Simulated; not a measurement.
# NaB2: one candidate of a structure search, part 2 of 3

Aim: relax a trial structure of NaB2 and see where it ends.

DFT PBE, scalar-relativistic, plane waves, PAW.

## 3. Coarse relaxation

The input, input.yaml:

```yaml
crystal:
  lattice:
    - [0.0, 2.52350207, 2.52350207]
    - [2.52350207, 0.0, 2.52350207]
    - [2.52350207, 2.52350207, 0.0]
  atoms:
    - { symbol: Na, position: [0.0, 0.0, 0.0] }
    - { symbol: B, position: [0.25, 0.25, 0.25] }
    - { symbol: B, position: [0.75, 0.75, 0.75] }
basis:
  ecutwfc: 420
kpoints:
  mp_grid: { grid: [6, 6, 6] }
hamiltonian:
  xc: pbe
scf:
  occupations: { method: gaussian, width: 0.1 }
  lower_state_search: "off"
output:
  forces: true
  stress: true
  eigenvalues: true
relax:
  adjacent_minimum: "off"
  f_tol: 0.04
  max_steps: 70
  cell: { stress_tol: 0.4 }
```

Run with:

```bash
$ dft run input.yaml --threads 1 --pin off --max-ram 2560MiB --backend cpu --events-out ev --progress --plain --runs-dir out
```

Standard output:

```text
Warning: RAYON_NUM_THREADS=1 ignored (pool sized by the plan → 1); use --threads N
Engine: dft, aarch64-unknown-linux-gnu
Pseudopotentials: kind: paw
Pseudopotential: Na, paw, valence charge 9, recommended cutoff 420 eV (normal), Na.paw
Pseudopotential: B, paw, valence charge 3, recommended cutoff 420 eV (normal), B.paw
Functional definition: PBE
  parameter kappa = 0.804
  parameter beta = 0.06672455060314922
  exchange = pbe_x(kappa = kappa, mu = beta*pi^2/3)
  correlation = pbe_c(beta = beta)
Crystal: 3 atoms, lattice volume = 32.140 Å³
Basis set: ecut = 420 eV, 609 PW (Γ), exchange–correlation on 48×48×48 points (8 copies of the dense FFT grid, shifted against one another)
Bands: 12, of which v1, the nominal top of the filled ones, is band 8 counted from 1 (7 counted from 0)
Symmetry: 48 space group operations
Space group: Fm-3m (ITA 225), of the structure as read, at distance tolerance 3.2e-5 Å
k-points: 16 of 216
Non-local potential: Na, projectors of the file, l = 0: 3, l = 1: 2, l = 2: 1
Non-local potential: B, projectors of the file, l = 0: 2, l = 1: 2, l = 2: 1
PAW form: soft (Blöchl's): semilocal exchange-correlation on the pseudo side does not see the compensation charge
PAW one-centre angular grid: Na, 110 points (default); XC on 64 Gauss nodes
PAW one-centre angular grid: B, 110 points (default); XC on 64 Gauss nodes
Initial density: superposition of atomic densities (neutral atoms: chi_scale 0, normalization atom), corrected by the library's trained network
Initial wavefunctions: pseudopotential atomic-orbital guess
Functional: x = pbe(κ = 0.804, μ = 0.2195149727645171), c = pbe(β = 0.06672455060314922)
SCF iter   1: F=—  HF=-1790.037717 eV  |F-HF|=—  |Δ(HF+E_count)|=         —  Δρ=3.47e-3  dr2=4.42e-3  ethr=1.77e-3  ⟨swp⟩=5.2  Hψ=1026  notcnv=0
preconditioner: auto → none  [insulator: Δε(μ)=0.291 eV  Ē_g=16.621 eV  σ=0.100 eV  W_gap=0.61  n_scr=8 (ndim 8)  ℏωp=23.6 eV  f_vac=0.000  D(μ)=2.20/eV (n_scr^D=14)  ε∞_Penn≈3.0]
SCF iter   2: F=—  HF=-1790.037463 eV  |F-HF|=—  |Δ(HF+E_count)|=   2.54e-4  Δρ=1.56e-3  dr2=6.18e-4  ethr=2.95e-5  ⟨swp⟩=2.1  Hψ=412  notcnv=0
SCF iter   3: F=—  HF=-1790.037811 eV  |F-HF|=—  |Δ(HF+E_count)|=   3.48e-4  Δρ=4.22e-4  dr2=4.11e-5  ethr=4.12e-6  ⟨swp⟩=2.4  Hψ=265  notcnv=0
SCF iter   4: F=—  HF=-1790.037724 eV  |F-HF|=—  |Δ(HF+E_count)|=   8.65e-5  Δρ=6.61e-5  dr2=6.62e-7  ethr=2.74e-7  ⟨swp⟩=2.6  Hψ=281  notcnv=0
iter 5 did not close the SCF: its close was put off for the readings that it lacked (scf_convergence_deferred on its scf_iter line)
SCF iter   5: F=-1790.037727 eV  HF=-1790.037727 eV  |F-HF|=6.02e-9  |Δ(HF+E_count)|=   2.38e-6  Δρ=8.26e-6  dr2=7.69e-9  ethr=4.41e-9  ⟨swp⟩=2.6  Hψ=290  notcnv=0
SCF iter   6: F=-1790.037727 eV  HF=-1790.037727 eV  |F-HF|=4.07e-11  |Δ(HF+E_count)|=   1.93e-9  Δρ=6.07e-7  dr2=4.22e-11  ethr=5.13e-11  ⟨swp⟩=2.6  Hψ=638  notcnv=0
SCF 1 converged in 6 iterations: F = -1790.037727 eV  dr2 = 4.22e-11
relax step   1: F+E_penalty+E_count = -1790.03772678 eV  Δ(F+E_penalty+E_count) = +0.000e0 eV  max|allowed force component| = 5.204e-18 eV/Å  Δτ_max = 0.0000 Å  P = +25.301 GPa  Ω = 32.140 Å³  (6 SCF iters, dr2 threshold 1.00e-7 eV, accepted)
Crystal: 3 atoms, lattice volume = 35.790 Å³
Basis set: ecut = 420 eV, 725 PW (Γ), exchange–correlation on 48×48×48 points (8 copies of the dense FFT grid, shifted against one another)
Initial density: handed on by an earlier stage of this run
Initial wavefunctions: those handed on with the density
iter 1 solved again at ethr=5.78e-5 eV; its pass at ethr=3.10e-3 eV (dr2=8.67e-3 eV) is discarded
SCF iter   1: F=—  HF=-1790.469404 eV  |F-HF|=—  |Δ(HF+E_count)|=         —  Δρ=4.53e-3  dr2=8.65e-3  ethr=5.78e-5  ⟨swp⟩=1.0  Hψ=1231  notcnv=0
preconditioner: auto → none  [metal: Δε(μ)=0.013 eV  Ē_g=7.364 eV  σ=0.100 eV  W_gap=0.07  n_scr=8 (ndim 8)  ℏωp=16.4 eV  f_vac=0.000  D(μ)=1.75/eV (n_scr^D=14)]
SCF iter   2: F=—  HF=-1790.466941 eV  |F-HF|=—  |Δ(HF+E_count)|=   2.46e-3  Δρ=2.08e-3  dr2=1.62e-3  ethr=5.77e-5  ⟨swp⟩=1.5  Hψ=227  notcnv=0
SCF iter   3: F=—  HF=-1790.466536 eV  |F-HF|=—  |Δ(HF+E_count)|=   4.05e-4  Δρ=2.07e-4  dr2=8.40e-6  ethr=1.08e-5  ⟨swp⟩=2.0  Hψ=246  notcnv=0
SCF iter   4: F=—  HF=-1790.466414 eV  |F-HF|=—  |Δ(HF+E_count)|=   1.22e-4  Δρ=6.69e-5  dr2=8.16e-7  ethr=5.60e-8  ⟨swp⟩=2.0  Hψ=299  notcnv=0
iter 5 did not close the SCF: its close was put off for the readings that it lacked (scf_convergence_deferred on its scf_iter line)
SCF iter   5: F=-1790.466414 eV  HF=-1790.466414 eV  |F-HF|=7.99e-9  |Δ(HF+E_count)|=   1.18e-8  Δρ=6.05e-6  dr2=8.74e-9  ethr=5.44e-9  ⟨swp⟩=2.0  Hψ=305  notcnv=0
SCF iter   6: F=-1790.466414 eV  HF=-1790.466414 eV  |F-HF|=5.64e-11  |Δ(HF+E_count)|=   9.66e-9  Δρ=6.16e-7  dr2=8.09e-11  ethr=5.83e-11  ⟨swp⟩=1.4  Hψ=521  notcnv=0
SCF 2 converged in 6 iterations: F = -1790.466414 eV  dr2 = 8.09e-11
relax step   2: F+E_penalty+E_count = -1790.46641368 eV  Δ(F+E_penalty+E_count) = -4.287e-1 eV  max|allowed force component| = 1.397e-17 eV/Å  Δτ_max = 0.0000 Å  P = +13.403 GPa  Ω = 35.790 Å³  energy of the carried Pulay correction = -2.267e-3 eV  (6 SCF iters, dr2 threshold 3.00e-7 eV, accepted)
Crystal: 3 atoms, lattice volume = 41.021 Å³
Basis set: ecut = 420 eV, 821 PW (Γ), exchange–correlation on 48×48×48 points (8 copies of the dense FFT grid, shifted against one another)
iter 1 solved again at ethr=5.52e-5 eV; its pass at ethr=3.10e-3 eV (dr2=8.29e-3 eV) is discarded
SCF iter   1: F=—  HF=-1790.721660 eV  |F-HF|=—  |Δ(HF+E_count)|=         —  Δρ=4.16e-3  dr2=8.26e-3  ethr=5.52e-5  ⟨swp⟩=1.1  Hψ=1231  notcnv=0
preconditioner: auto → Kerker (q_TF=auto, 2.307 Å⁻¹)  [metal: Δε(μ)=0.045 eV  Ē_g=6.753 eV  σ=0.100 eV  W_gap=0.25  n_scr=14 (ndim 8)  ℏωp=15.3 eV  f_vac=0.000  D(μ)=1.72/eV (n_scr^D=14)]
SCF iter   2: F=—  HF=-1790.719972 eV  |F-HF|=—  |Δ(HF+E_count)|=   1.69e-3  Δρ=2.63e-3  dr2=3.70e-3  ethr=5.51e-5  ⟨swp⟩=1.0  Hψ=192  notcnv=0
SCF iter   3: F=—  HF=-1790.719340 eV  |F-HF|=—  |Δ(HF+E_count)|=   6.32e-4  Δρ=6.05e-4  dr2=1.54e-4  ethr=2.47e-5  ⟨swp⟩=2.0  Hψ=246  notcnv=0
SCF iter   4: F=—  HF=-1790.719360 eV  |F-HF|=—  |Δ(HF+E_count)|=   2.03e-5  Δρ=1.68e-4  dr2=1.12e-5  ethr=1.03e-6  ⟨swp⟩=3.0  Hψ=325  notcnv=0
SCF iter   5: F=—  HF=-1790.719367 eV  |F-HF|=—  |Δ(HF+E_count)|=   6.60e-6  Δρ=3.47e-5  dr2=4.46e-7  ethr=7.45e-8  ⟨swp⟩=2.1  Hψ=298  notcnv=0
SCF iter   6: F=-1790.719368 eV  HF=-1790.719368 eV  |F-HF|=2.46e-8  |Δ(HF+E_count)|=   8.07e-7  Δρ=7.94e-6  dr2=5.20e-8  ethr=2.00e-9  ⟨swp⟩=5.0  Hψ=812  notcnv=0
SCF 3 converged in 6 iterations: F = -1790.719368 eV  dr2 = 5.20e-8
relax step   3: F+E_penalty+E_count = -1790.71936779 eV  Δ(F+E_penalty+E_count) = -2.530e-1 eV  max|allowed force component| = 2.467e-17 eV/Å  Δτ_max = 0.0000 Å  P = +3.422 GPa  Ω = 41.021 Å³  energy of the carried Pulay correction = -5.124e-3 eV  (6 SCF iters, dr2 threshold 3.00e-7 eV, accepted)
Crystal: 3 atoms, lattice volume = 43.181 Å³
Basis set: ecut = 420 eV, 869 PW (Γ), exchange–correlation on 48×48×48 points (8 copies of the dense FFT grid, shifted against one another)
iter 1 solved again at ethr=4.12e-6 eV; its pass at ethr=3.10e-3 eV (dr2=6.18e-4 eV) is discarded
SCF iter   1: F=—  HF=-1790.746844 eV  |F-HF|=—  |Δ(HF+E_count)|=         —  Δρ=1.20e-3  dr2=6.16e-4  ethr=4.12e-6  ⟨swp⟩=1.0  Hψ=1225  notcnv=0
preconditioner: auto → Kerker (q_TF=auto, 2.287 Å⁻¹)  [metal: Δε(μ)=0.052 eV  Ē_g=6.529 eV  σ=0.100 eV  W_gap=0.29  n_scr=14 (ndim 8)  ℏωp=15.0 eV  f_vac=0.000  D(μ)=1.73/eV (n_scr^D=14)]
SCF iter   2: F=—  HF=-1790.746706 eV  |F-HF|=—  |Δ(HF+E_count)|=   1.38e-4  Δρ=7.17e-4  dr2=2.66e-4  ethr=4.11e-6  ⟨swp⟩=1.1  Hψ=205  notcnv=0
SCF iter   3: F=—  HF=-1790.746745 eV  |F-HF|=—  |Δ(HF+E_count)|=   3.92e-5  Δρ=2.10e-4  dr2=2.24e-5  ethr=1.77e-6  ⟨swp⟩=2.1  Hψ=244  notcnv=0
SCF iter   4: F=—  HF=-1790.746753 eV  |F-HF|=—  |Δ(HF+E_count)|=   8.09e-6  Δρ=5.17e-5  dr2=1.24e-6  ethr=1.50e-7  ⟨swp⟩=2.3  Hψ=267  notcnv=0
SCF iter   5: F=-1790.746755 eV  HF=-1790.746755 eV  |F-HF|=9.64e-8  |Δ(HF+E_count)|=   1.30e-6  Δρ=1.19e-5  dr2=8.34e-8  ethr=2.00e-9  ⟨swp⟩=5.3  Hψ=833  notcnv=0
SCF 4 converged in 5 iterations: F = -1790.746755 eV  dr2 = 8.34e-8
relax step   4: F+E_penalty+E_count = -1790.74675462 eV  Δ(F+E_penalty+E_count) = -2.739e-2 eV  max|allowed force component| = 9.975e-18 eV/Å  Δτ_max = 0.0000 Å  P = +0.814 GPa  Ω = 43.181 Å³  energy of the carried Pulay correction = -6.190e-3 eV  (5 SCF iters, dr2 threshold 3.00e-7 eV, accepted)
Crystal: 3 atoms, lattice volume = 43.986 Å³
iter 1 solved again at ethr=5.04e-7 eV; its pass at ethr=3.10e-3 eV (dr2=7.56e-5 eV) is discarded
SCF iter   1: F=—  HF=-1790.748177 eV  |F-HF|=—  |Δ(HF+E_count)|=         —  Δρ=4.09e-4  dr2=7.13e-5  ethr=5.04e-7  ⟨swp⟩=2.1  Hψ=1222  notcnv=0
preconditioner: auto → Kerker (q_TF=auto, 2.280 Å⁻¹)  [metal: Δε(μ)=0.055 eV  Ē_g=6.453 eV  σ=0.100 eV  W_gap=0.30  n_scr=14 (ndim 8)  ℏωp=14.8 eV  f_vac=0.000  D(μ)=1.75/eV (n_scr^D=14)]
SCF iter   2: F=—  HF=-1790.748241 eV  |F-HF|=—  |Δ(HF+E_count)|=   6.45e-5  Δρ=2.36e-4  dr2=3.05e-5  ethr=4.75e-7  ⟨swp⟩=2.0  Hψ=305  notcnv=0
SCF iter   3: F=—  HF=-1790.748240 eV  |F-HF|=—  |Δ(HF+E_count)|=   7.44e-7  Δρ=8.00e-5  dr2=3.20e-6  ethr=2.03e-7  ⟨swp⟩=2.1  Hψ=238  notcnv=0
SCF iter   4: F=-1790.748242 eV  HF=-1790.748242 eV  |F-HF|=2.29e-7  |Δ(HF+E_count)|=   1.30e-6  Δρ=2.06e-5  dr2=2.13e-7  ethr=2.00e-9  ⟨swp⟩=2.7  Hψ=686  notcnv=0
SCF 5 converged in 4 iterations: F = -1790.748242 eV  dr2 = 2.13e-7
relax step   5: F+E_penalty+E_count = -1790.74824192 eV  Δ(F+E_penalty+E_count) = -1.487e-3 eV  max|allowed force component| = 7.710e-18 eV/Å  Δτ_max = 0.0000 Å  P = -0.059 GPa  Ω = 43.986 Å³  energy of the carried Pulay correction = -6.573e-3 eV  (4 SCF iters, dr2 threshold 3.00e-7 eV, accepted)
Basis set: ecut = 420 eV, 869 PW (Γ), exchange–correlation on 54×54×54 points (8 copies of the dense FFT grid, shifted against one another)
Initial wavefunctions: pseudopotential atomic-orbital guess (no wavefunctions were taken with the density)
iter 1 solved again at ethr=3.13e-7 eV; its pass at ethr=3.10e-3 eV (dr2=4.70e-5 eV) is discarded
SCF iter   1: F=—  HF=-1790.765307 eV  |F-HF|=—  |Δ(HF+E_count)|=         —  Δρ=9.65e-4  dr2=3.23e-5  ethr=3.13e-7  ⟨swp⟩=3.0  Hψ=1487  notcnv=0
preconditioner: auto → Kerker (q_TF=auto, 2.280 Å⁻¹)  [metal: Δε(μ)=0.054 eV  Ē_g=6.447 eV  σ=0.100 eV  W_gap=0.30  n_scr=14 (ndim 8)  ℏωp=14.8 eV  f_vac=0.000  D(μ)=1.75/eV (n_scr^D=14)]
SCF iter   2: F=—  HF=-1790.767735 eV  |F-HF|=—  |Δ(HF+E_count)|=   2.43e-3  Δρ=4.81e-4  dr2=6.45e-6  ethr=2.16e-7  ⟨swp⟩=2.0  Hψ=295  notcnv=0
SCF iter   3: F=—  HF=-1790.768519 eV  |F-HF|=—  |Δ(HF+E_count)|=   7.84e-4  Δρ=9.06e-5  dr2=4.34e-7  ethr=4.30e-8  ⟨swp⟩=3.0  Hψ=309  notcnv=0
SCF iter   4: F=—  HF=-1790.768545 eV  |F-HF|=—  |Δ(HF+E_count)|=   2.56e-5  Δρ=9.06e-6  dr2=4.50e-8  ethr=2.89e-9  ⟨swp⟩=2.0  Hψ=247  notcnv=0
SCF iter   5: F=—  HF=-1790.768545 eV  |F-HF|=—  |Δ(HF+E_count)|=   8.95e-8  Δρ=2.37e-6  dr2=4.14e-9  ethr=3.00e-10  ⟨swp⟩=2.1  Hψ=239  notcnv=0
SCF iter   6: F=-1790.768545 eV  HF=-1790.768545 eV  |F-HF|=2.43e-11  |Δ(HF+E_count)|=   4.04e-9  Δρ=5.19e-7  dr2=1.24e-10  ethr=1.28e-11  ⟨swp⟩=4.1  Hψ=545  notcnv=0
SCF 6 converged in 6 iterations: F = -1790.768545 eV  dr2 = 1.24e-10
relax step   6: F+E_penalty+E_count = -1790.76854489 eV  Δ(F+E_penalty+E_count) = -2.030e-2 eV  max|allowed force component| = 9.252e-18 eV/Å  Δτ_max = 0.0000 Å  P = +0.496 GPa  Ω = 43.986 Å³  stress off target by 4.96e-1 GPa  SCF on the basis re-selected at this cell (its energy is not comparable with the rows above)  (6 SCF iters)
basis re-selected at this cell: Δ(F+E_penalty+E_count) = -2.030e-2 eV, ΔP = +0.555 GPa vs the last step (what re-selecting the basis moved, of the pressure what is left beyond the Pulay correction that the steps carried, after the strain that the cell walked since its last selection, with what the two solves' SCF thresholds leave and, on support functions, any second-order correction that the steps lacked; it is no measure of the basis error at this ecutwfc). The dense FFT grid was sized anew with the basis: this SCF ran on 27×27×27 points, the steps before it on 24×24×24, so part of this shift can come from that change (see relax.cell in the input reference). This SCF's stress stands 4.96e-1 GPa from its target on what of the cell is left free (relax.cell.stress_tol is 4.00e-1 GPa) and its largest allowed force component is 9.25e-18 eV/Å (relax.f_tol is 4.00e-2 eV/Å): not within both, so this SCF does not close the relaxation
Crystal: 3 atoms, lattice volume = 44.454 Å³
Basis set: ecut = 420 eV, 893 PW (Γ), exchange–correlation on 54×54×54 points (8 copies of the dense FFT grid, shifted against one another)
iter 1 solved again at ethr=1.54e-7 eV; its pass at ethr=3.10e-3 eV (dr2=2.31e-5 eV) is discarded
SCF iter   1: F=—  HF=-1790.769077 eV  |F-HF|=—  |Δ(HF+E_count)|=         —  Δρ=2.18e-4  dr2=2.03e-5  ethr=1.54e-7  ⟨swp⟩=2.1  Hψ=1201  notcnv=0
preconditioner: auto → Kerker (q_TF=auto, 2.276 Å⁻¹)  [metal: Δε(μ)=0.056 eV  Ē_g=6.407 eV  σ=0.100 eV  W_gap=0.31  n_scr=14 (ndim 8)  ℏωp=14.7 eV  f_vac=0.000  D(μ)=1.77/eV (n_scr^D=14)]
SCF iter   2: F=—  HF=-1790.769134 eV  |F-HF|=—  |Δ(HF+E_count)|=   5.67e-5  Δρ=1.32e-4  dr2=8.72e-6  ethr=1.35e-7  ⟨swp⟩=2.0  Hψ=306  notcnv=0
SCF iter   3: F=—  HF=-1790.769134 eV  |F-HF|=—  |Δ(HF+E_count)|=   1.64e-7  Δρ=3.89e-5  dr2=7.29e-7  ethr=5.82e-8  ⟨swp⟩=2.1  Hψ=244  notcnv=0
SCF iter   4: F=-1790.769135 eV  HF=-1790.769135 eV  |F-HF|=6.18e-8  |Δ(HF+E_count)|=   3.25e-7  Δρ=1.11e-5  dr2=6.30e-8  ethr=2.00e-9  ⟨swp⟩=4.7  Hψ=717  notcnv=0
SCF 7 converged in 4 iterations: F = -1790.769135 eV  dr2 = 6.30e-8
relax step   7: F+E_penalty+E_count = -1790.76913457 eV  Δ(F+E_penalty+E_count) = -5.897e-4 eV  max|allowed force component| = 1.079e-17 eV/Å  Δτ_max = 0.0000 Å  P = +0.068 GPa  Ω = 44.454 Å³  energy of the carried Pulay correction = -2.282e-4 eV  (4 SCF iters, dr2 threshold 3.00e-7 eV, accepted)
iter 1 solved again at ethr=2.18e-8 eV; its pass at ethr=3.10e-3 eV (dr2=3.27e-6 eV) is discarded
SCF iter   1: F=—  HF=-1790.769204 eV  |F-HF|=—  |Δ(HF+E_count)|=         —  Δρ=1.11e-4  dr2=1.77e-7  ethr=2.18e-8  ⟨swp⟩=3.4  Hψ=1611  notcnv=0
preconditioner: auto → Kerker (q_TF=auto, 2.276 Å⁻¹)  [metal: Δε(μ)=0.056 eV  Ē_g=6.406 eV  σ=0.100 eV  W_gap=0.30  n_scr=14 (ndim 8)  ℏωp=14.7 eV  f_vac=0.000  D(μ)=1.77/eV (n_scr^D=14)]
SCF iter   2: F=—  HF=-1790.769317 eV  |F-HF|=—  |Δ(HF+E_count)|=   1.13e-4  Δρ=5.66e-5  dr2=6.63e-8  ethr=1.18e-9  ⟨swp⟩=2.0  Hψ=313  notcnv=0
SCF iter   3: F=—  HF=-1790.769335 eV  |F-HF|=—  |Δ(HF+E_count)|=   1.82e-5  Δρ=6.37e-6  dr2=1.04e-8  ethr=4.42e-10  ⟨swp⟩=2.2  Hψ=308  notcnv=0
SCF iter   4: F=—  HF=-1790.769335 eV  |F-HF|=—  |Δ(HF+E_count)|=   1.93e-8  Δρ=3.49e-6  dr2=3.32e-9  ethr=6.92e-11  ⟨swp⟩=2.2  Hψ=295  notcnv=0
SCF iter   5: F=-1790.769335 eV  HF=-1790.769335 eV  |F-HF|=1.97e-9  |Δ(HF+E_count)|=   4.00e-8  Δρ=9.19e-7  dr2=3.17e-10  ethr=1.28e-11  ⟨swp⟩=4.0  Hψ=540  notcnv=0
SCF 8 converged in 5 iterations: F = -1790.769335 eV  dr2 = 3.17e-10
relax step   8: F+E_penalty+E_count = -1790.76933545 eV  Δ(F+E_penalty+E_count) = -2.009e-4 eV  max|allowed force component| = 6.168e-18 eV/Å  Δτ_max = 0.0000 Å  P = +0.071 GPa  Ω = 44.454 Å³  stress off target by 7.09e-2 GPa  SCF on the basis re-selected at this cell (its energy is not comparable with the rows above)  (5 SCF iters)
basis re-selected at this cell: Δ(F+E_penalty+E_count) = -2.009e-4 eV, ΔP = +0.003 GPa vs the last step (what re-selecting the basis moved, of the pressure what is left beyond the Pulay correction that the steps carried, after the strain that the cell walked since its last selection, with what the two solves' SCF thresholds leave and, on support functions, any second-order correction that the steps lacked; it is no measure of the basis error at this ecutwfc). This SCF's stress stands 7.09e-2 GPa from its target on what of the cell is left free (relax.cell.stress_tol is 4.00e-1 GPa) and its largest allowed force component is 6.17e-18 eV/Å (relax.f_tol is 4.00e-2 eV/Å): within both
SCF converged after 5 iterations
Free energy (F): -1790.769335 eV
Harris-Foulkes:  -1790.769335 eV  (|F-HF|=1.97e-9)
Internal energy: -1790.760503 eV  (E = F + TS)
E sigma→0 (E₀):  -1790.764919 eV
Entropy (-TS):   -0.008833 eV (-2.944 meV/atom)
Fermi energy:    3.675803 eV
--- Per-component energies (eV) ---
  E_band       = -204.866784
  E_kinetic    = 192.943787
  E_local      = -1411.742842  (includes V_loc(G=0)·N_el)
  E_nonlocal   = 146.356060
  E_hartree    = 513.602612
  E_xc         = -95.250887
  E_vxc        = -115.874608  (∫ρ·V_xc dr)
  E_paw        = -419.509038  (= ΣΔE_a)
  E_vpaw       = -43.754482  (= ΣTr[D̂ρ^β])
  E_aug_tail   = -0.000058  (compensation charges beyond the density's cutoff)
  E_ewald      = -717.160137
  E_smearing   = -0.008833  (= −TS)
  E_closure    = 0.000000  (closes the sum)
  Σ components = -1790.769335   (vs F -1790.769335, Δ=0.00e0)
--- Forces (eV/Å), atoms counted from 1 ---
  atom   1  Na     0.00000000    -0.00000000     0.00000000
  atom   2  B     -0.00000000    -0.00000000    -0.00000000
  atom   3  B      0.00000000     0.00000000    -0.00000000
  max |Σ_I F_I| component: 9.25e-18 eV/Å
--- Stress (GPa, compression-positive) ---
        0.070917       0.000000       0.000000
        0.000000       0.070917      -0.000000
        0.000000      -0.000000       0.070917
  P = ⅓ Tr σ = 0.0709 GPa (0.709 kbar)
--- Band table (eV; the first three rows and the last of 16) ---
  k-point 0: bands = ["-46.8615", "-18.8154", "-18.8154", "-18.8154", "-4.8676", "3.1209", "4.0930", "4.0930", "4.0930", "8.0001", "8.0001", "8.0001"]
  k-point 1: bands = ["-46.8612", "-18.8265", "-18.8170", "-18.8170", "-4.5342", "1.6812", "4.1920", "4.1920", "5.0856", "7.3668", "7.3668", "7.6571"]
  k-point 2: bands = ["-46.8606", "-18.8484", "-18.8203", "-18.8203", "-3.5739", "-0.2636", "4.5276", "4.5276", "5.8300", "6.2075", "6.2075", "6.9572"]
  k-point 15: bands = ["-46.8599", "-18.8513", "-18.8382", "-18.8318", "-1.6485", "-0.6425", "1.1754", "2.1664", "4.4798", "7.2036", "8.9897", "9.4869"]
--- Relaxed structure (6 steps of the walk, 6 accepted, 2 SCFs on fresh bases) ---
  F+E_penalty+E_count = -1790.76933545 eV   max|allowed force component| = 6.168e-18 eV/Å   (the final SCF, on the basis selected at the relaxed cell)
  cell:  # Å, volume = 44.4543 Å³
    - [4.840603336683537e-34, 2.811649017239771, 2.811649017239771]
    - [2.811649017239771, -4.076297531749198e-34, 2.811649017239771]
    - [2.811649017239771, 2.811649017239771, -4.45845052878364e-34]
  atoms:
    - { symbol: Na, position: [3.9385485214544984e-35, -6.31029010376015e-35, -5.435793207491028e-35] }
    - { symbol: B, position: [0.25, 0.25, 0.25] }
    - { symbol: B, position: [0.75, 0.75, 0.75] }
```

Wall time 4.2 s (1 thread of Arm Neoverse V2, shared host); peak memory 0.27 GiB.

Step by step:

| step | E - E(step 1) (eV/cell) | largest force component (eV/Å) | pressure (GPa) | volume (Å³) |
| --- | --- | --- | --- | --- |
| 1 | 0.0000 | 0.0000 | 25.30 | 32.14 |
| 2 | -0.4287 | 0.0000 | 13.40 | 35.79 |
| 3 | -0.6816 | 0.0000 | 3.42 | 41.02 |
| 4 | -0.7090 | 0.0000 | 0.81 | 43.18 |
| 5 | -0.7105 | 0.0000 | -0.06 | 43.99 |
| 6 | -0.7308 | 0.0000 | 0.50 | 43.99 |
| 7 | -0.7314 | 0.0000 | 0.07 | 44.45 |
| 8 | -0.7316 | 0.0000 | 0.07 | 44.45 |

Step 1 is the start. Steps 6, 8 each repeat the geometry before them on a plane-wave basis chosen anew, so the energy can jump there without any move.

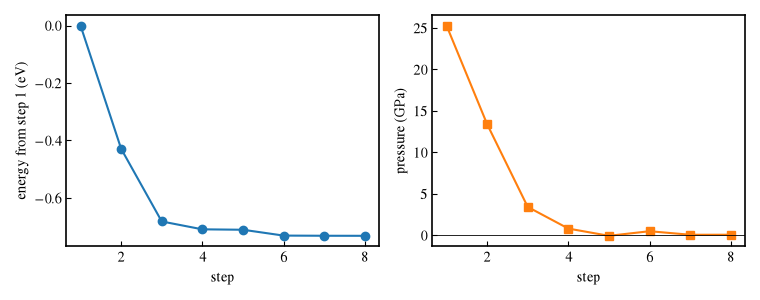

Energy and pressure along the relaxation.

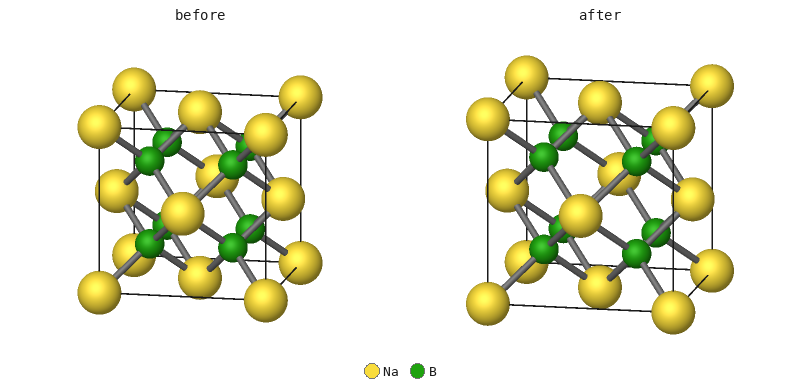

The structure before (left) and after (right) the relaxation, drawn at the same scale.

Lengths and angles in the start's conventional setting:

|  | before | after | change |
| --- | --- | --- | --- |
| a (Å) | 5.047 | 5.623 | +11.4 % |
| b (Å) | 5.047 | 5.623 | +11.4 % |
| c (Å) | 5.047 | 5.623 | +11.4 % |
| volume (Å³/atom) | 10.71 | 14.82 | +38.3 % |
| shortest distance (Å) | 2.185 | 2.435 | +11.4 % |
| space group (0.01 Å) | Fm-3m | Fm-3m | same |

Forces and stress were held to the start's 48 operations: a distortion of lower symmetry was not tested.

(Continued in part 3 of 3.)
